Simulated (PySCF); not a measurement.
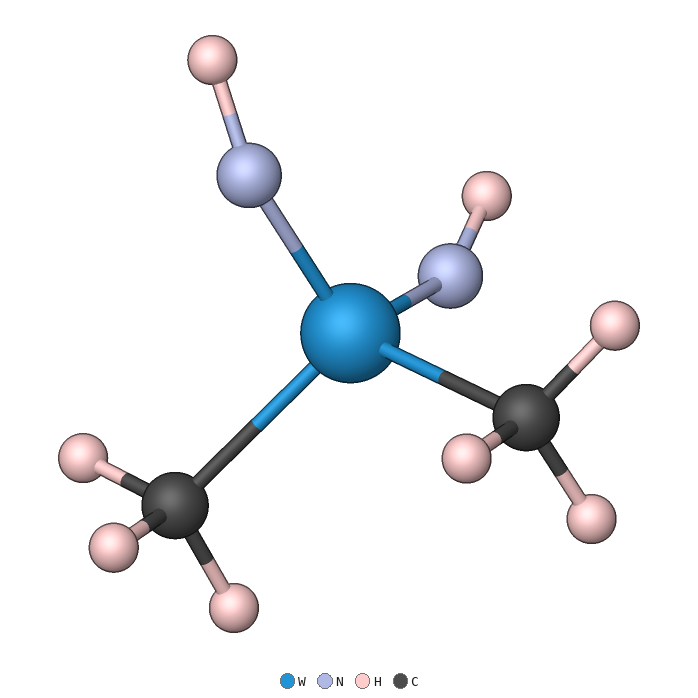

Simulated data, not a measurement (program: PySCF).

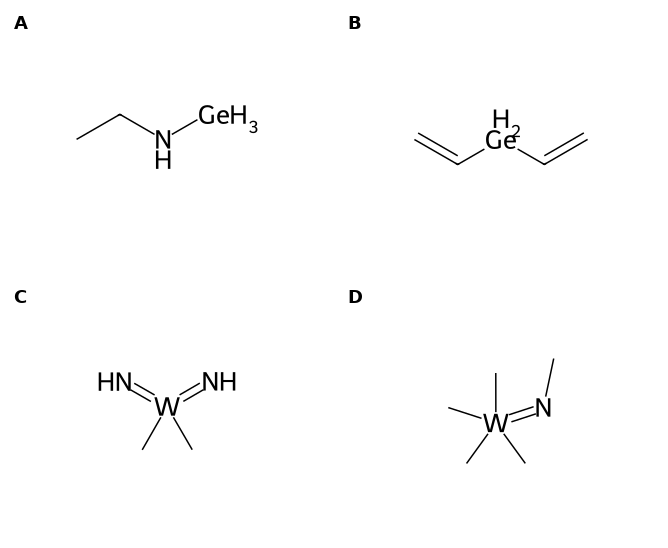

Which structural formula matches the 3D model?

C, `[CH3][W]([CH3])(=[NH])=[NH]`.

Run times: 4 timed runs behind this (inputs of 13 to 22 atoms) needed 33 s to 6.5 min of wall time each, on one thread of Arm Neoverse V1 or Arm Neoverse V2. The hosts were shared with other jobs, which can slow a run.
